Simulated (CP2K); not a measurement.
# C5H10 (1-pentene): GFN1-xTB

What is the energy change on altering one bond length of C5H10 (1-pentene) at GFN1-xTB? 

The calculation is run with CP2K 2026.2.

5 further runs of the same task are left out: 3 that didn't finish, 2 set aside as unsound or not needed.

### Step 1. The system as given

The species is C5H10 (15 atoms), meant as a singlet with charge 0. As SMILES, `C=CCCC`. The shape is that of a PBE0-D4/def2-TZVP optimisation. This is one conformer, not always the lowest.

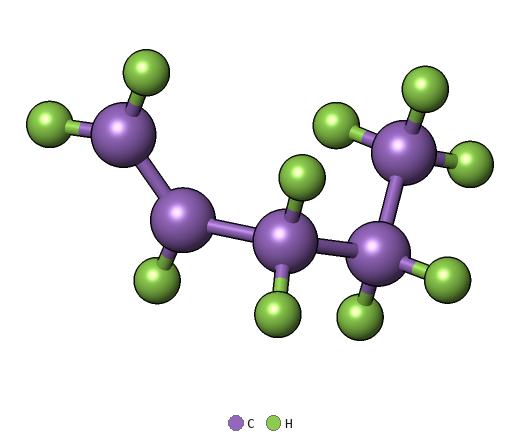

The structure, seen from a chosen angle (carbon purple, hydrogen green).

### Step 2. The energy at GFN1-xTB

Input file mol.inp:

```
&GLOBAL
    PROJECT mol
    RUN_TYPE ENERGY
    PRINT_LEVEL MEDIUM
&END GLOBAL

&FORCE_EVAL
    METHOD QS
    &DFT
        &QS
            METHOD XTB
            EPS_DEFAULT 1.0E-10
            &XTB
                GFN_TYPE 1
                CHECK_ATOMIC_CHARGES F
            &END XTB
        &END QS
        &POISSON
            PERIODIC NONE
            POISSON_SOLVER ANALYTIC
        &END POISSON
        &SCF
            SCF_GUESS ATOMIC
            EPS_SCF 1.0E-06
            MAX_SCF 80
            ADDED_MOS 8
            &DIAGONALIZATION
                ALGORITHM STANDARD
            &END DIAGONALIZATION
            &MIXING
                METHOD DIRECT_P_MIXING
                ALPHA 0.4
            &END MIXING
            &SMEAR ON
                METHOD FERMI_DIRAC
                ELECTRONIC_TEMPERATURE [K] 300
            &END SMEAR
        &END SCF
        &PRINT
            &MOMENTS
                PERIODIC F
                REFERENCE COM
                MAX_MOMENT 1
            &END MOMENTS
            &MO ON
                ENERGIES T
                OCCUPATION_NUMBERS T
                NDIGITS 6
                &EACH
                    QS_SCF 0
                &END EACH
                ADD_LAST NUMERIC
            &END MO
            &HIRSHFELD OFF
            &END HIRSHFELD
        &END PRINT
    &END DFT
    &SUBSYS
        # vacuum box
        &CELL
            ABC 13.2 14.3 14.8
            PERIODIC NONE
        &END CELL
        &COORD
            C     -0.465800     1.494900     1.641300
            C     -0.106700     0.249500     1.363600
            C      0.933300    -0.151100     0.371600
            C      0.382800    -1.036500    -0.747200
            C     -0.616700    -0.321100    -1.638900
            H     -1.232300     1.716600     2.374900
            H      0.000400     2.340800     1.144800
            H     -0.605200    -0.569000     1.882700
            H      1.728400    -0.698400     0.892300
            H      1.394800     0.744600    -0.058300
            H      1.219900    -1.402800    -1.349900
            H     -0.084500    -1.923400    -0.303900
            H     -0.157700     0.545800    -2.123100
            H     -1.472200     0.041100    -1.064100
            H     -0.992400    -0.981000    -2.424100
        &END COORD
        &TOPOLOGY
            &CENTER_COORDINATES
            &END CENTER_COORDINATES
        &END TOPOLOGY
    &END SUBSYS
&END FORCE_EVAL
```

On the command line:

```bash
$ OMP_NUM_THREADS=1 cp2k.psmp -i mol.inp > mol.out 2>&1
```

What it wrote:

```text
CP2K| version string:                                       CP2K version 2026.2
[...]
 GLOBAL| Method name                                                        CP2K
[...]
 GLOBAL| Run type                                                         ENERGY
[...]
                             - Atoms:                                         15
[...]
                             - Spherical basis functions:                     40
[...]
 Number of electrons:                                                         30
[...]
     1 P_Mix/Diag. 0.40E+00    0.0     0.05952033       -15.9412818398 -1.59E+01
[...]
    10 DIIS/Diag.  0.24E-06    0.0     0.00000021       -15.9419163259 -7.20E-12
  *** SCF run converged in    10 steps ***
[...]
  Fermi energy:                                                -0.27035234382848
[...]
 TB_DIPOLE| Moment [Debye]          0.16504522      -0.25511655      -0.20161391
 TB_DIPOLE| Derivative [a.u.]       0.00000000       0.00000000       0.00000000
[...]
 ENERGY| Total FORCE_EVAL ( QS ) energy [hartree]            -15.941916325917662
[...]
```

It took 0.34 s on 1 thread of Arm Neoverse V1, shared host.

### Step 3. The distorted shape

Input file run.inp:

```
&FORCE_EVAL
  METHOD QUICKSTEP
  &DFT
    CHARGE 0
    MULTIPLICITY 1
    &QS
      METHOD XTB
      EPS_DEFAULT 1.0E-10
      &XTB
        GFN_TYPE 1
        CHECK_ATOMIC_CHARGES F
      &END XTB
    &END QS
    &POISSON
      PERIODIC NONE
      POISSON_SOLVER ANALYTIC
    &END POISSON
    &SCF
      SCF_GUESS ATOMIC
      EPS_SCF 1.0E-06
      MAX_SCF 80
      ADDED_MOS 8
      &DIAGONALIZATION
        ALGORITHM STANDARD
      &END DIAGONALIZATION
      &MIXING
        METHOD DIRECT_P_MIXING
        ALPHA 0.4
      &END MIXING
      &SMEAR ON
        METHOD FERMI_DIRAC
        ELECTRONIC_TEMPERATURE [K] 300
      &END SMEAR
    &END SCF
    &PRINT
      &MOMENTS
        PERIODIC F
        REFERENCE COM
        MAX_MOMENT 1
      &END MOMENTS
      &MO ON
        ENERGIES T
        OCCUPATION_NUMBERS T
        NDIGITS 6
        &EACH
          QS_SCF 0
        &END EACH
        ADD_LAST NUMERIC
      &END MO
      &HIRSHFELD OFF
      &END HIRSHFELD
    &END PRINT
  &END DFT
  &SUBSYS
    &CELL
      ABC [angstrom] 13.2 14.5 14.8
      PERIODIC NONE
    &END CELL
    &COORD
      C     -0.519669     1.681723     1.682958
      C     -0.106700     0.249500     1.363600
      C      0.933300    -0.151100     0.371600
      C      0.382800    -1.036500    -0.747200
      C     -0.616700    -0.321100    -1.638900
      H     -1.286169     1.903423     2.416558
      H     -0.053469     2.527623     1.186458
      H     -0.605200    -0.569000     1.882700
      H      1.728400    -0.698400     0.892300
      H      1.394800     0.744600    -0.058300
      H      1.219900    -1.402800    -1.349900
      H     -0.084500    -1.923400    -0.303900
      H     -0.157700     0.545800    -2.123100
      H     -1.472200     0.041100    -1.064100
      H     -0.992400    -0.981000    -2.424100
    &END COORD
    &TOPOLOGY
      &CENTER_COORDINATES
      &END CENTER_COORDINATES
    &END TOPOLOGY
  &END SUBSYS
&END FORCE_EVAL

&GLOBAL
  PROJECT_NAME run
  RUN_TYPE ENERGY
  PRINT_LEVEL MEDIUM
&END GLOBAL
```

On the command line:

```bash
$ OMP_NUM_THREADS=1 cp2k.psmp -i run.inp > run.out 2>&1
```

What it wrote:

```text
CP2K| version string:                                       CP2K version 2026.2
[...]
 GLOBAL| Method name                                                        CP2K
[...]
 GLOBAL| Run type                                                         ENERGY
[...]
                             - Atoms:                                         15
[...]
                             - Spherical basis functions:                     40
[...]
 Number of electrons:                                                         30
[...]
     1 P_Mix/Diag. 0.40E+00    0.0     0.15722588       -15.9068412458 -1.59E+01
[...]
     9 DIIS/Diag.  0.45E-06    0.0     0.00000088       -15.9089346140 -4.08E-08
  *** SCF run converged in     9 steps ***
[...]
  Fermi energy:                                                -0.31287601923285
[...]
 TB_DIPOLE| Moment [Debye]          0.24056293      -0.36662042      -0.29479028
 TB_DIPOLE| Derivative [a.u.]       0.00000000       0.00000000       0.00000000
[...]
 ENERGY| Total FORCE_EVAL ( QS ) energy [hartree]            -15.908934613973095
[...]
```

Run time: 0.34 s. Hardware: 1 thread of Arm Neoverse V1, shared host.

### Step 4. Outcome

At GFN1-xTB:

| quantity | value |
| --- | --- |
| first shape: total energy | -15.94192 Eh |
| first shape: dipole moment (from atomic charges alone) | 0.36 D |
| first shape: HOMO energy | -11.78 eV |
| first shape: LUMO energy | -6.46 eV |
| first shape: HOMO–LUMO gap | 5.32 eV |
| first shape: dispersion energy | -13.08 kJ/mol |
| distorted shape: total energy | -15.90893 Eh |
| distorted shape: dipole moment (from atomic charges alone) | 0.53 D |
| distorted shape: HOMO energy | -11.13 eV |
| distorted shape: LUMO energy | -7.62 eV |
| distorted shape: HOMO–LUMO gap | 3.51 eV |
| distorted shape: dispersion energy | -12.87 kJ/mol |
| energy change with the C1–C2 bond stretched from 1.326 to 1.524 Å | 0.897 eV |

In words: With the C1–C2 bond stretched from 1.326 to 1.524 Å the energy rises by 0.90 eV (86.6 kJ/mol). The first shape isn't relaxed at this level, so the change isn't measured from a minimum. The dipole (first shape) comes from point charges on the atoms alone, without atomic dipoles, so it is partial. The dipole (distorted shape) comes from point charges on the atoms alone, without atomic dipoles, so it is partial.
